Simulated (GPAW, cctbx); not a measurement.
# How the cutoff changes the density of BiPd

BiPd, hexagonal, space group P6₃/mmc (No. 194), with a = 3.531 Å and c = 8.366 Å. Three structure factors of the conventional cell, by PBE in GPAW, with cutoffs from 250 eV to 750 eV on an 8 × 8 × 3 mesh. The geometry is the one relaxed with PBE.

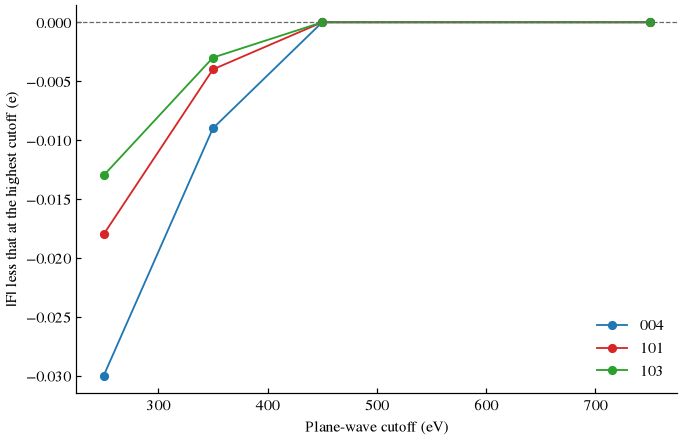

At 250 eV the worst of the three is off by 0.030 e from the last run. From 450 eV on, all three stay within 0.005 e of it. Bonding changes these structure factors by 0.50, 0.36 and 0.36 e, so even the coarsest run gives the change well.

Unless a measurement is named, the values are calculated.

Wall times of the underlying runs (BiPd), on shared hosts:

| program | run | level | atoms | k-mesh | cutoff | hardware | runs | wall time |
| --- | --- | --- | --- | --- | --- | --- | --- | --- |
| GPAW | SCF and density | PBE | 4 | 8×8×3 | 450 eV | 4 MPI ranks of Arm Neoverse N1 | 1 | 31 s |
| cctbx | structure factors | – | – | – | – | 1 thread of Arm Neoverse N1 | 3 | 0.46 to 0.48 s each |
| GPAW | SCF and density | PBE | 4 | 8×8×3 | 250 eV | 4 MPI ranks of Arm Neoverse N1 | 1 | 15 s |
| GPAW | SCF and density | PBE | 4 | 8×8×3 | 350 eV | 4 MPI ranks of Arm Neoverse N1 | 1 | 21 s |
| GPAW | SCF and density | PBE | 4 | 8×8×3 | 750 eV | 4 MPI ranks of Arm Neoverse N1 | 1 | 57 s |

Each time is that of one step. Some steps read the files of earlier runs, which need not all be listed here.
